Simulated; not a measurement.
# Geometry relaxation of SiHClF

- system: SiHClF, multiplicity 2
- method: wB97X-V/def2-SVP, UKS

Figures and captions count atoms from 1; the log counts them from 0 in places.

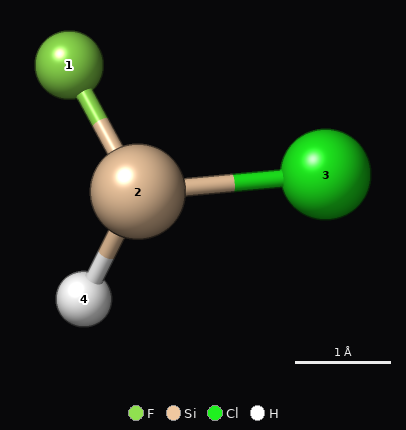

The structure as given in the input (ball-and-stick view, seen at a tilt; atoms are numbered from 1 in the order of the input).

**Results in brief**

```tsv
quantity	value
outcome	converged
total energy	−849.715229 hartree
basis functions	55
largest force	0.004 eV/Å
⟨S²⟩	0.752
SCF solution under orbital rotations	stable
dipole moment	1.47 D
hardware	1 thread of AMD EPYC (Zen 5), 64 GiB of memory available, shared host
wall time	17 s
peak memory	0.23 GiB
```

**The input**
```yaml
crystal:
  periodic: [false, false, false]
  atoms:
    - {symbol: F, position_ang: [0.035500, -0.682700, 1.466900]}
    - {symbol: Si, position_ang: [0.115700, -0.048400, 0.020800]}
    - {symbol: Cl, position_ang: [-1.092800, -1.108700, -1.208300]}
    - {symbol: H, position_ang: [1.503300, -0.106100, -0.452400]}
basis:
  gaussian: {orbitals: def2-SVP}
magnetization: {spin_polarized: true, initial_magnetization: 1}
hamiltonian: {xc: {name: wB97X-V}}
relax: {}
```

Launch command:
```bash
dft run run.yaml --threads 1 --pin off --max-ram 3480MiB --events-out events.jsonl --progress --plain --runs-dir runs
```

**Output**
```
The last accepted step is kept in runs//last_step.txt (removed where the run ends without a failure and the disk answers)
Functional definition: wB97X-V
  name "wB97X-V"
  parameter omega = 0.3/bohr
  parameter cx = 0.167
  parameter cx1 = 0.603
  parameter cx2 = 1.194
  parameter css0 = 0.556
  parameter css1 = -0.257
  parameter cos0 = 1.219
  parameter cos1 = -1.850
  parameter b = 6.0
  parameter c = 0.01
  exchange = spin_sum(e_x_unif_sr(omega)*poly(b97_u_x, 1 - cx, cx1, cx2)) + cx*exact_x_sr(omega) + exact_x_lr(omega)
  correlation = spin_sum(e_c_pw_same_spin*poly(b97_u_same, css0, css1))
      + integral(e_c_pw_opposite_spin*poly(b97_u_opposite, cos0, cos1)) + vv10(b, c)
537 factors; integrals over basis functions are off by at most 2.6e-4 eV
189 factors; integrals over basis functions are off by at most 6.9e-7 eV
mean field evaluation 1: about -23120.2641 eV, gradient 2.0e1 eV
mean field evaluation 2: about -23120.3374 eV, gradient 2.3e1 eV
mean field evaluation 4: about -23121.8604 eV, gradient 6.7e-1 eV
mean field evaluation 8: about -23121.8706 eV, gradient 1.7e-2 eV
mean field evaluation 16: about -23121.8706 eV, gradient 2.5e-5 eV
mean field -23121.87058653 eV, -849.7130714880 hartree, gradient 2.5e-5 eV, S^2 0.751526; 0 other end points of the search recorded, 0 dependent functions left out
the calculation of the forces begins
reference -23121.87058608 eV, -849.7130714716 hartree; 21, 20 occupied and 34, 35 virtual orbitals, 537 factors
relax step   1: F+E_penalty+E_count = -23121.87058653 eV  Δ(F+E_penalty+E_count) = +0.000e0 eV  max|allowed force component| = 1.502e0 eV/Å  Δτ_max = 0.0000 Å  (28 SCF iters, accepted)
these checks for a lower state are left out or cut short: starts, cluster_reference, orbital_swaps, neighbouring_geometries, increment
537 factors; integrals over basis functions are off by at most 2.6e-4 eV
189 factors; integrals over basis functions are off by at most 7.2e-7 eV
mean field -23121.91614156 eV, -849.7147456046 hartree, gradient 3.8e-5 eV, S^2 0.751822; 0 other end points of the search recorded, 0 dependent functions left out
the calculation of the forces begins
reference -23121.91614106 eV, -849.7147455864 hartree; 21, 20 occupied and 34, 35 virtual orbitals, 537 factors
relax step   2: F+E_penalty+E_count = -23121.91614156 eV  Δ(F+E_penalty+E_count) = -4.556e-2 eV  max|allowed force component| = 8.300e-1 eV/Å  Δτ_max = 0.0464 Å  (30 SCF iters, accepted)
these checks for a lower state are left out or cut short: starts, cluster_reference, orbital_swaps, neighbouring_geometries, increment
537 factors; integrals over basis functions are off by at most 2.7e-4 eV
189 factors; integrals over basis functions are off by at most 7.3e-7 eV
mean field -23121.92806592 eV, -849.7151838167 hartree, gradient 2.9e-5 eV, S^2 0.751791; 0 other end points of the search recorded, 0 dependent functions left out
the calculation of the forces begins
reference -23121.92806542 eV, -849.7151837986 hartree; 21, 20 occupied and 34, 35 virtual orbitals, 537 factors
relax step   3: F+E_penalty+E_count = -23121.92806592 eV  Δ(F+E_penalty+E_count) = -1.192e-2 eV  max|allowed force component| = 2.252e-1 eV/Å  Δτ_max = 0.0239 Å  (29 SCF iters, accepted)
these checks for a lower state are left out or cut short: starts, cluster_reference, orbital_swaps, neighbouring_geometries, increment
537 factors; integrals over basis functions are off by at most 2.7e-4 eV
189 factors; integrals over basis functions are off by at most 7.3e-7 eV
mean field -23121.92924979 eV, -849.7152273231 hartree, gradient 3.4e-5 eV, S^2 0.751811; 0 other end points of the search recorded, 0 dependent functions left out
the calculation of the forces begins
reference -23121.92924929 eV, -849.7152273049 hartree; 21, 20 occupied and 34, 35 virtual orbitals, 537 factors
relax step   4: F+E_penalty+E_count = -23121.92924979 eV  Δ(F+E_penalty+E_count) = -1.184e-3 eV  max|allowed force component| = 3.911e-2 eV/Å  Δτ_max = 0.0071 Å  (30 SCF iters, accepted)
these checks for a lower state are left out or cut short: starts, cluster_reference, orbital_swaps, neighbouring_geometries, increment
537 factors; integrals over basis functions are off by at most 2.7e-4 eV
189 factors; integrals over basis functions are off by at most 7.3e-7 eV
mean field evaluation 32: about -23121.9240 eV, gradient 5.7e-2 eV
mean field -23121.92928665 eV, -849.7152286780 hartree, gradient 3.4e-5 eV, S^2 0.751807; 0 other end points of the search recorded, 0 dependent functions left out
the calculation of the forces begins
reference -23121.92928616 eV, -849.7152286598 hartree; 21, 20 occupied and 34, 35 virtual orbitals, 537 factors
relax step   5: F+E_penalty+E_count = -23121.92928665 eV  Δ(F+E_penalty+E_count) = -3.687e-5 eV  max|allowed force component| = 3.825e-3 eV/Å  Δτ_max = 0.0010 Å  (22 SCF iters, accepted)
```

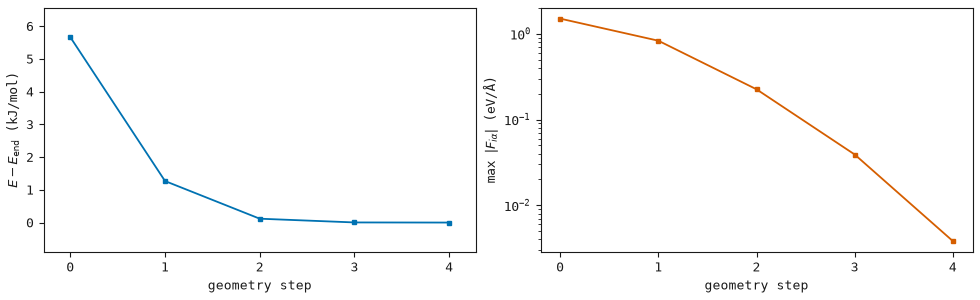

Progress of the relaxation, step by step (the first geometry is step 0 here and step 1 in the log).

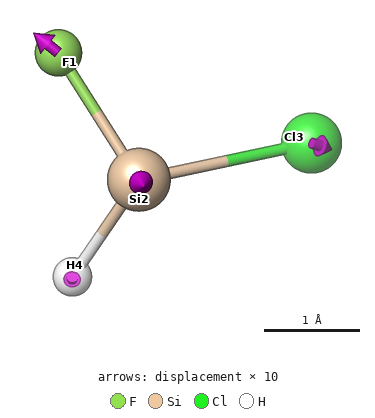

The starting structure with the displacements as pink arrows, magnified 10 times (ball-and-stick view, seen at a tilt). The two geometries are laid on each other by the best rigid fit. F1 moves most after the best rigid fit: 0.034 Å. By element the largest moves are F 0.034 Å, Si 0.033 Å, Cl 0.028 Å, H 0.018 Å. Distances before and after: F1–Si2 1.581 → 1.624 Å, Si2–Cl3 2.024 → 2.058 Å, Si2–H4 1.467 → 1.496 Å. The energy falls by 5.66 kJ/mol in 4 geometry steps. Largest force component: 1.5 eV/Å at the start, 0.0038 eV/Å at the end. (Atoms are counted from 1 in the order of the input.)

```
537 factors; integrals over basis functions are off by at most 2.7e-4 eV
189 factors; integrals over basis functions are off by at most 7.3e-7 eV
mean field -23121.92928665 eV, -849.7152286780 hartree, gradient 3.4e-5 eV, S^2 0.751807; 1 other end points of the search recorded, 0 dependent functions left out
the calculation of the forces begins
reference -23121.92928616 eV, -849.7152286598 hartree; 21, 20 occupied and 34, 35 virtual orbitals, 537 factors
Total energy: -23121.92928616 eV, -849.7152286598 hartree
Atom 0 at     0.044219    -0.691664     1.499130 Å, force     0.002530     0.000272    -0.001829 eV/Å
Atom 1 at     0.102375    -0.018205     0.022821 Å, force    -0.000543     0.000361    -0.002013 eV/Å
Atom 2 at    -1.099174    -1.119892    -1.233176 Å, force    -0.001019    -0.000162     0.000017 eV/Å
Atom 3 at     1.514279    -0.116138    -0.461775 Å, force    -0.000969    -0.000471     0.003825 eV/Å
Dipole moment:     0.160663     0.239100    -0.102077 e Å
```

**Trajectory as extended XYZ (Å, eV, eV/Å), 5 frames, from step=1 to step=5**
```
4
Properties=species:S:1:pos:R:3:forces:R:3 step=1 energy=-23121.87059
F     0.0355   -0.6827    1.4669   -0.0040  -0.7097   1.5019
Si    0.1157   -0.0484    0.0208   -0.1205   1.2706  -0.8636
Cl   -1.0928   -1.1087   -1.2083   -0.3746  -0.4208  -0.4717
H     1.5033   -0.1061   -0.4524    0.4991  -0.1401  -0.1666
4
Properties=species:S:1:pos:R:3:forces:R:3 step=2 energy=-23121.91614
F     0.0466   -0.6907    1.4839   -0.0331  -0.3187   0.7988
Si    0.1021   -0.0076    0.0382   -0.0990   0.1780  -0.8300
Cl   -1.0855   -1.1204   -1.2306   -0.0167   0.0739   0.0390
H     1.4985   -0.1272   -0.4645    0.1488   0.0669  -0.0078
4
Properties=species:S:1:pos:R:3:forces:R:3 step=3 energy=-23121.92807
F     0.0452   -0.6878    1.5010   -0.0005  -0.0954   0.1274
Si    0.1039   -0.0245    0.0255   -0.0481   0.0851  -0.2252
Cl   -1.1048   -1.1207   -1.2384    0.0790   0.0395   0.0826
H     1.5173   -0.1130   -0.4611   -0.0304  -0.0293   0.0153
4
Properties=species:S:1:pos:R:3:forces:R:3 step=4 energy=-23121.92925
F     0.0440   -0.6914    1.4997    0.0034  -0.0076   0.0104
Si    0.1025   -0.0182    0.0238   -0.0027  -0.0047  -0.0391
Cl   -1.0993   -1.1201   -1.2339    0.0123   0.0124   0.0168
H     1.5146   -0.1161   -0.4626   -0.0129  -0.0001   0.0119
4
Properties=species:S:1:pos:R:3:forces:R:3 step=5 energy=-23121.92929
F     0.0442   -0.6917    1.4991    0.0025   0.0003  -0.0018
Si    0.1024   -0.0182    0.0228   -0.0005   0.0004  -0.0020
Cl   -1.0992   -1.1199   -1.2332   -0.0010  -0.0002   0.0000
H     1.5143   -0.1161   -0.4618   -0.0010  -0.0005   0.0038
```

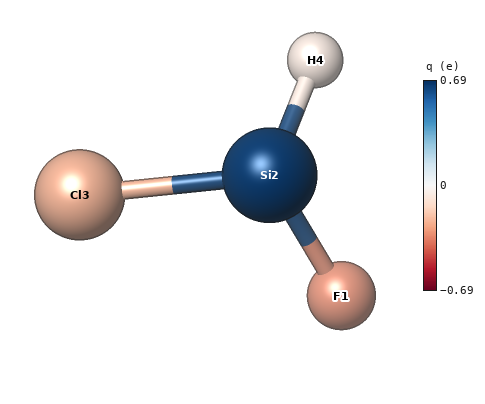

Mulliken charges, as the colour of each atom (ball-and-stick view, seen on its broad side; atoms are numbered from 1 in the order of the input). By element: F −0.33, Si +0.65, Cl −0.25 and H −0.07 e.
